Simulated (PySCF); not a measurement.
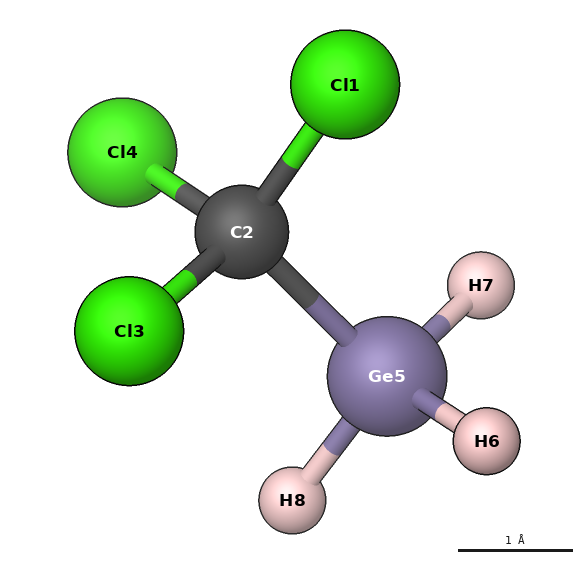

The view is orthographic, and the bar gives the scale. The computed structure is the end point of a PBE0-D3(BJ)/def2-SVP optimisation. No frequency run is at hand to confirm it as a minimum.

Give an XYZ file in the frame of the picture: x to the right, y up, z towards the viewer, origin at the mean of the atomic positions.

```xyz
8
CH3Cl3Ge
Cl   0.30   1.90   1.21
C   -0.61   0.60   0.40
Cl  -1.60  -0.27   1.60
Cl  -1.66   1.30  -0.85
Ge   0.67  -0.67  -0.45
H    1.55  -1.24   0.68
H    1.50   0.13  -1.46
H   -0.16  -1.76  -1.13
```

Cost: the PBE0-D3(BJ)/def2-SVP geometry optimisation behind this (8 atoms in its input) took 27 s of wall time on one thread (processor not recorded).
